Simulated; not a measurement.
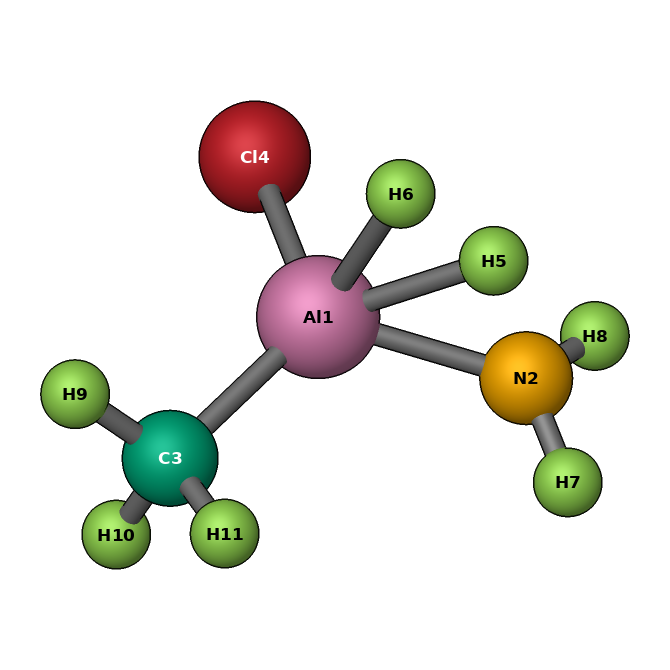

The questions are on Mulliken charges. Geometry: start. Properties computed with RKS PBE0-D4/def2-SVP.

Which atom carries the highest charge (most positive or least negative)?

Answer. Al1 (0.69 e).

And the lowest?

Answer. N2 (−0.45 e).

List the Mulliken charges.

```csv
atom,value (e)
Al1,0.69
N2,−0.45
C3,−0.44
Cl4,−0.32
H5,0.19
H6,−0.20
H7,0.15
H8,0.16
H9,0.08
H10,0.07
H11,0.06
```

Mulliken values depend strongly on the basis set and can even reverse the polarity of a bond.

Run time: a run of the PBE0-D4/def2-SVP calculation behind this (11 atoms in its input) took 57 s (wall time) on 4 threads of Arm Neoverse V1. The host was shared, so the time is rough. The program was a development build.
